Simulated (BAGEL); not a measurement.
**C2H7N (dimethylamine) at RI-MP2/cc-pVDZ (density fitting with qzvpp-jkfit)**

What is the energy change on altering one bond length of C2H7N (dimethylamine) at RI-MP2/cc-pVDZ (density fitting with qzvpp-jkfit)? 

Program for the calculation: BAGEL 1.2.2.

## (1) The molecule

C2H7N has 10 atoms, charge 0, and is taken as a singlet. As SMILES, `CNC`. The coordinates come from a PBE0-D4/def2-TZVP relaxation.

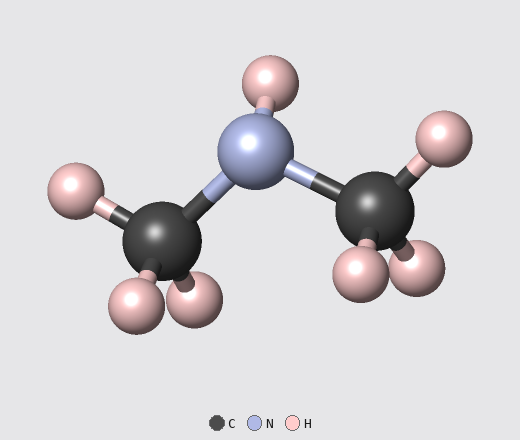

Viewed from a chosen angle; carbon dark grey, nitrogen light blue, hydrogen pink.

## (2) A single-point energy at RI-MP2/cc-pVDZ (density fitting with qzvpp-jkfit)

The input, job.json:

```json
{ "bagel" : [

{
  "title" : "molecule",
  "basis" : "cc-pvdz.json",
  "df_basis" : "qzvpp-jkfit",
  "angstrom" : true,
  "geometry" : [
    { "atom" : "C", "xyz" : [   -0.856700,    0.407300,   -0.748800 ] },
    { "atom" : "N", "xyz" : [   -0.459900,   -0.174400,    0.512500 ] },
    { "atom" : "C", "xyz" : [    0.945800,   -0.503900,    0.558500 ] },
    { "atom" : "H", "xyz" : [   -1.910600,    0.690500,   -0.714000 ] },
    { "atom" : "H", "xyz" : [   -0.740700,   -0.334800,   -1.544500 ] },
    { "atom" : "H", "xyz" : [   -0.268400,    1.295100,   -1.038900 ] },
    { "atom" : "H", "xyz" : [   -0.689100,    0.456900,    1.268600 ] },
    { "atom" : "H", "xyz" : [    1.158300,   -1.294800,   -0.167100 ] },
    { "atom" : "H", "xyz" : [    1.207400,   -0.885700,    1.547500 ] },
    { "atom" : "H", "xyz" : [    1.613700,    0.343700,    0.326200 ] }
  ]
},
{ "title" : "hf" },
{ "title" : "mp2", "ncore" : 3 }

]}
```

The basis set cc-pVDZ is read from a file made from the Basis Set Exchange's data (not shown).

Command:

```bash
$ BAGEL_NUM_THREADS=1 BAGEL job.json > job.out
```

Standard output:

```text
* using 1 threads per process

  ===============================================================
  ===============================================================

  *** Geometry ***

  { "atom" : "C", "xyz" : [     -1.618928,      0.769685,     -1.415027 ] },
  { "atom" : "N", "xyz" : [     -0.869085,     -0.329568,      0.968485 ] },
  { "atom" : "C", "xyz" : [      1.787303,     -0.952233,      1.055412 ] },
  { "atom" : "H", "xyz" : [     -3.610511,      1.304856,     -1.349264 ] },
  { "atom" : "H", "xyz" : [     -1.399720,     -0.632680,     -2.918682 ] },
  { "atom" : "H", "xyz" : [     -0.507202,      2.447384,     -1.963236 ] },
  { "atom" : "H", "xyz" : [     -1.302210,      0.863416,      2.397307 ] },
  { "atom" : "H", "xyz" : [      2.188870,     -2.446817,     -0.315773 ] },
  { "atom" : "H", "xyz" : [      2.281655,     -1.673730,      2.924351 ] },
  { "atom" : "H", "xyz" : [      3.049451,      0.649499,      0.616429 ] },

  Number of auxiliary basis functions:      353

  Since a DF basis is specified, we compute 2- and 3-index integrals:
    o Being stored without compression. Storage requirement is 0.017 GB

  Number of basis functions:       77
  Number of electrons      :       26

    * METHOD: MOLECULE                             0.11

  *** RHF ***

  === Nuclear Repulsion ===
    84.5200591769

      * DIIS with orbital gradients will be used.

  === RHF iteration (cc-pvdz.json) ===
      0       -134.09528856          0.01706932           0.02
      1       -134.21989005          0.00902822           0.02
      2       -134.24964076          0.00170977           0.02
      3       -134.25125346          0.00036436           0.02
      4       -134.25131729          0.00009294           0.02
      5       -134.25132268          0.00002202           0.02
      6       -134.25132321          0.00000674           0.02
      7       -134.25132327          0.00000174           0.02
      8       -134.25132328          0.00000039           0.02
      9       -134.25132328          0.00000011           0.02
     10       -134.25132328          0.00000004           0.02
     11       -134.25132328          0.00000001           0.02
     12       -134.25132328          0.00000000           0.02
    * SCF iteration converged.

    * Permanent dipole moment:
           (   -0.160311,    -0.353018,    -0.024979) a.u.

    * METHOD: HF                                   0.38

  *** RHF ***

  === Nuclear Repulsion ===
    84.5200591769

      * DIIS with orbital gradients will be used.

  === RHF iteration (cc-pvdz.json) ===
      0       -134.25132328          0.00000000           0.02
    * SCF iteration converged.

    * Permanent dipole moment:
           (   -0.160311,    -0.353018,    -0.024979) a.u.

  === DF-MP2 calculation ===

    * freezing 3 orbitals
    * 3-index integral transformation done
    * assembly done

      MP2 correlation energy:   -0.4667356057      0.02

      MP2 total energy:       -134.7180588815

    * METHOD: MP2                                  0.08

  ===============================================================
```

Wall time 0.72 s (1 thread of Arm Neoverse V2, shared host).

## (3) The distorted shape

The input, job.json:

```json
{ "bagel": [

{
  "title": "molecule",
  "basis": "cc-pvdz.json",
  "df_basis": "qzvpp-jkfit",
  "angstrom": "true",
  "geometry": [
    { "atom": "C", "xyz": [   -1.190667,   -0.016522,   -0.632644 ] },
    { "atom": "N", "xyz": [   -0.793867,   -0.598222,    0.628656 ] },
    { "atom": "C", "xyz": [    0.611833,   -0.927722,    0.674656 ] },
    { "atom": "H", "xyz": [   -2.244567,    0.266678,   -0.597844 ] },
    { "atom": "H", "xyz": [   -1.074667,   -0.758622,   -1.428344 ] },
    { "atom": "H", "xyz": [   -0.602367,    0.871278,   -0.922744 ] },
    { "atom": "H", "xyz": [   -1.023067,    0.033078,    1.384756 ] },
    { "atom": "H", "xyz": [    0.824333,   -1.718622,   -0.050944 ] },
    { "atom": "H", "xyz": [    0.873433,   -1.309522,    1.663656 ] },
    { "atom": "H", "xyz": [    1.613700,    0.343700,    0.326200 ] }
  ]
},
{ "title": "hf" },
{ "title": "mp2", "ncore": 3 }

]}
```

The basis set cc-pVDZ is read from a file made from the Basis Set Exchange's data (not shown).

Command:

```bash
$ BAGEL_NUM_THREADS=1 BAGEL job.json > job.out
```

Standard output:

```text
* using 1 threads per process

  ===============================================================
  ===============================================================

  *** Geometry ***

  { "atom" : "C", "xyz" : [     -2.250035,     -0.031222,     -1.195524 ] },
  { "atom" : "N", "xyz" : [     -1.500191,     -1.130476,      1.187988 ] },
  { "atom" : "C", "xyz" : [      1.156197,     -1.753141,      1.274915 ] },
  { "atom" : "H", "xyz" : [     -4.241617,      0.503948,     -1.129761 ] },
  { "atom" : "H", "xyz" : [     -2.030826,     -1.433588,     -2.699179 ] },
  { "atom" : "H", "xyz" : [     -1.138309,      1.646477,     -1.743733 ] },
  { "atom" : "H", "xyz" : [     -1.933316,      0.062508,      2.616810 ] },
  { "atom" : "H", "xyz" : [      1.557764,     -3.247725,     -0.096270 ] },
  { "atom" : "H", "xyz" : [      1.650549,     -2.474638,      3.143854 ] },
  { "atom" : "H", "xyz" : [      3.049451,      0.649499,      0.616429 ] },

  Number of auxiliary basis functions:      353

  Since a DF basis is specified, we compute 2- and 3-index integrals:
    o Being stored without compression. Storage requirement is 0.017 GB

  Number of basis functions:       77
  Number of electrons      :       26

    * METHOD: MOLECULE                             0.11

  *** RHF ***

  === Nuclear Repulsion ===
    82.9581447094

      * DIIS with orbital gradients will be used.

  === RHF iteration (cc-pvdz.json) ===
      0       -134.01731234          0.01665066           0.02
      1       -134.13628840          0.00978978           0.02
      2       -134.17320332          0.00175382           0.02
      3       -134.17521423          0.00039167           0.02
      4       -134.17531073          0.00012590           0.02
      5       -134.17532398          0.00003257           0.02
      6       -134.17532541          0.00001048           0.02
      7       -134.17532552          0.00000312           0.02
      8       -134.17532553          0.00000091           0.02
      9       -134.17532553          0.00000034           0.02
     10       -134.17532553          0.00000009           0.02
     11       -134.17532553          0.00000004           0.02
     12       -134.17532553          0.00000001           0.02
     13       -134.17532553          0.00000001           0.02
    * SCF iteration converged.

    * Permanent dipole moment:
           (    0.257840,    -0.034918,    -0.083405) a.u.

    * METHOD: HF                                   0.41

  *** RHF ***

  === Nuclear Repulsion ===
    82.9581447094

      * DIIS with orbital gradients will be used.

  === RHF iteration (cc-pvdz.json) ===
      0       -134.17532553          0.00000000           0.02
    * SCF iteration converged.

    * Permanent dipole moment:
           (    0.257840,    -0.034918,    -0.083406) a.u.

  === DF-MP2 calculation ===

    * freezing 3 orbitals
    * 3-index integral transformation done
    * assembly done

      MP2 correlation energy:   -0.4754782626      0.02

      MP2 total energy:       -134.6508037892

    * METHOD: MP2                                  0.08

  ===============================================================
```

Wall time 0.76 s (1 thread of Arm Neoverse V2, shared host).

## (4) Outcome

At RI-MP2/cc-pVDZ (density fitting with qzvpp-jkfit), 3 core orbitals frozen:

| quantity | value |
| --- | --- |
| first shape: total energy | -134.71806 Eh |
| first shape: correlation energy (3 core orbitals frozen) | -466.7 mEh |
| distorted shape: total energy | -134.65080 Eh |
| distorted shape: correlation energy (3 core orbitals frozen) | -475.5 mEh |
| energy change with the C3–H10 bond stretched from 1.104 to 1.656 Å | 1.830 eV |

One bond (distorted shape) is far stretched, which a spin-restricted single reference describes badly; perturbation theory on it can break down and give far too much correlation. With the C3–H10 bond stretched from 1.104 to 1.656 Å the energy rises by 1.83 eV (42 kcal/mol). The first shape isn't relaxed at this level, so the change isn't measured from a minimum. A restricted reference can't describe the breaking bond well at this length.
